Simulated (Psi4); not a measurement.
**C2HFN− (SMILES N#C[CH-]F) at B2PLYP/6-31G(d) (density fitting, density fitting for correlation, spherical functions, sweep point 4)**

What is the energy change on altering one bond length of C2HFN− at B2PLYP/6-31G* (density fitting, density fitting for correlation, spherical functions, sweep point 4)? 

The results are computed with Psi4 1.11.

**1. Starting point**

C2HFN− has 5 atoms, charge -1, and is taken as a singlet. As SMILES, `N#C[CH-]F`. The coordinates come from a GFN2-xTB relaxation.

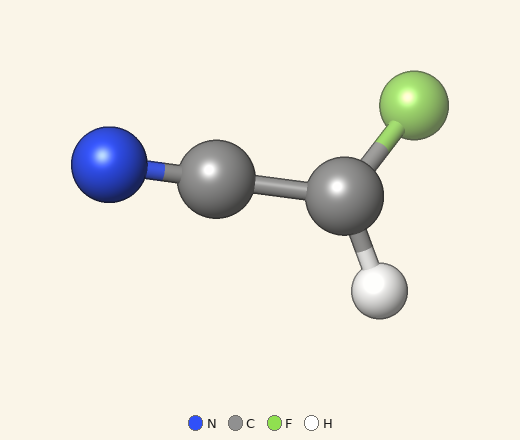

Viewed from a chosen angle; nitrogen blue, carbon grey, fluorine green, hydrogen white.

**2. A single-point energy at B2PLYP/6-31G(d) (density fitting, density fitting for correlation, spherical functions, sweep point 4)**

c2hfn.in

```
memory 1600 MB

molecule {
  -1 1
  N     -1.23514389    -2.06590529     2.92387875
  C     -0.50442459    -0.88554456     1.19332425
  C      0.62986461     0.74944648    -0.43879441
  F     -1.04159814     2.19177995    -2.04751826
  H      2.15130201     0.01024232    -1.63089034
  units au
  symmetry c1
}

set basis 6-31G*
set puream true
set scf_type df
set dft_radial_points 99
set dft_spherical_points 590
set num_frozen_docc 4

energy("b2plyp")
print_variables()
```

Launch:

```
$ psi4 -n 1 c2hfn.in c2hfn.out
```

c2hfn.out:

```text
[...]
  Running in c1 symmetry.
[...]
  Nuclear repulsion =   90.997173911360036
[...]
  Multiplicity = 1
[...]
  Nalpha       = 15
  Nbeta        = 15
[...]
    Number of basis functions: 58
[...]
   @DF-RKS iter   1:  -230.78240468985274   -7.55489e-01   9.38078e-03 DIIS/ADIIS
[...]
   @DF-RKS iter  10:  -230.93428365091648   -4.06058e-09   4.16822e-07 DIIS
[...]
    Orbital Energies [Eh]
    ---------------------
    Doubly Occupied:
       1A    -25.104290     2A    -14.594269     3A    -10.423592
       4A    -10.421501     5A     -1.093930     6A     -0.781861
       7A     -0.585340     8A     -0.367269     9A     -0.323110
      10A     -0.279200    11A     -0.227329    12A     -0.200087
      13A     -0.173420    14A     -0.146497    15A      0.008072
[...]
  @DF-RKS Final Energy:  -230.93428365091648
   => Energetics <=
    Nuclear Repulsion Energy =             90.9971739113600364
    One-Electron Energy =                -504.5078971687183866
    Two-Electron Energy =                 196.3747887407017174
    DFT Exchange-Correlation Energy =     -13.7983491342598725
    Empirical Dispersion Energy =           0.0000000000000000
    VV10 Nonlocal Energy =                  0.0000000000000000
    Total Energy =                       -230.9342836509164840
[...]
 Multipole Moments:
 ------------------------------------------------------------------------------------
     Multipole            Electronic (a.u.)      Nuclear  (a.u.)        Total (a.u.)
 ------------------------------------------------------------------------------------
 L = 1.  Multiply by 2.5417464519 to convert [e a0] to [Debye]
 Dipole X            :         -1.4397180            1.5864210            0.1467030
 Dipole Y            :          1.4008300           -1.0849946            0.3158354
 Dipole Z            :         -1.1805325            0.2093241           -0.9712084
 Magnitude           :                                                    1.0317556
[...]
```

Wall time 5.4 s (1 thread of Intel Xeon Platinum 8488C (Sapphire Rapids), shared host); peak memory 0.64 GiB.

**3. The distorted shape**

c2hfn.dat

```
memory 1600 MB

molecule {
  -1 1
  N     -1.99587015    -1.69629943     3.51993238
  C     -1.26515085    -0.51593870     1.78937789
  C     -0.13086164     1.11905235     0.15725923
  F     -1.80232440     2.56138581    -1.45146462
  H      2.15130201     0.01024232    -1.63089034
  units au
  symmetry c1
}

set {
  basis                6-31G*
  reference            rks
  puream               true
  scf_type             df
  dft_radial_points    99
  dft_spherical_points 590
  num_frozen_docc      4
}

energy_value = energy("b2plyp")
```

Launch:

```
$ psi4 -i c2hfn.dat -o c2hfn.out -n 1
```

c2hfn.out:

```text
[...]
  Running in c1 symmetry.
[...]
  Nuclear repulsion =   89.220645314056526
[...]
  Multiplicity = 1
[...]
  Nalpha       = 15
  Nbeta        = 15
[...]
    Number of basis functions: 58
[...]
   @DF-RKS iter   1:  -230.64466399548235   -8.13135e-01   1.02480e-02 DIIS/ADIIS
[...]
   @DF-RKS iter  11:  -230.85857796028876   -8.05085e-09   3.24004e-07 DIIS
[...]
    Orbital Energies [Eh]
    ---------------------
    Doubly Occupied:
       1A    -25.132467     2A    -14.618280     3A    -10.481971
       4A    -10.442870     5A     -1.117159     6A     -0.802478
       7A     -0.590389     8A     -0.373032     9A     -0.307564
      10A     -0.300332    11A     -0.230767    12A     -0.197720
      13A     -0.187529    14A     -0.143975    15A     -0.008852
[...]
  @DF-RKS Final Energy:  -230.85857796028876
   => Energetics <=
    Nuclear Repulsion Energy =             89.2206453140565259
    One-Electron Energy =                -500.4090159869563763
    Two-Electron Energy =                 194.0570881648642398
    DFT Exchange-Correlation Energy =     -13.7272954522531450
    Empirical Dispersion Energy =           0.0000000000000000
    VV10 Nonlocal Energy =                  0.0000000000000000
    Total Energy =                       -230.8585779602887555
[...]
 Multipole Moments:
 ------------------------------------------------------------------------------------
     Multipole            Electronic (a.u.)      Nuclear  (a.u.)        Total (a.u.)
 ------------------------------------------------------------------------------------
 L = 1.  Multiply by 2.5417464519 to convert [e a0] to [Debye]
 Dipole X            :         -2.3322379            1.9638693           -0.3683686
 Dipole Y            :          1.6386880           -1.2683813            0.3703067
 Dipole Z            :         -0.5310352           -0.0864188           -0.6174540
 Magnitude           :                                                    0.8087472
[...]
```

Run time: 5.7 s. Hardware: 1 thread of Intel Xeon Platinum 8488C (Sapphire Rapids), shared host; peak memory 0.62 GiB.

**4. Outcome**

At B2PLYP/6-31G* (density fitting, density fitting for correlation, spherical functions, sweep point 4), 4 core orbitals frozen:

```
                                                              quantity          value
                                             first shape: total energy  -231.12670 Eh
                        first shape: HOMO energy (SCF part's orbitals)        0.22 eV
                        first shape: LUMO energy (SCF part's orbitals)        8.32 eV
    first shape: HOMO–LUMO gap (to an unbound level, set by the basis)        8.10 eV
                                         distorted shape: total energy  -231.05658 Eh
                    distorted shape: HOMO energy (SCF part's orbitals)       -0.24 eV
                    distorted shape: LUMO energy (SCF part's orbitals)        6.50 eV
distorted shape: HOMO–LUMO gap (to an unbound level, set by the basis)        6.74 eV
     energy change with the C3–H5 bond stretched from 1.095 to 1.643 Å       1.908 eV
```

What this shows: With the C3–H5 bond stretched from 1.095 to 1.643 Å the energy rises by 1.91 eV (44 kcal/mol). The first shape isn't relaxed at this level, so the change isn't measured from a minimum. The HOMO (first shape) lies at positive energy, 0.22 eV; only total energies tell whether the electron is bound.
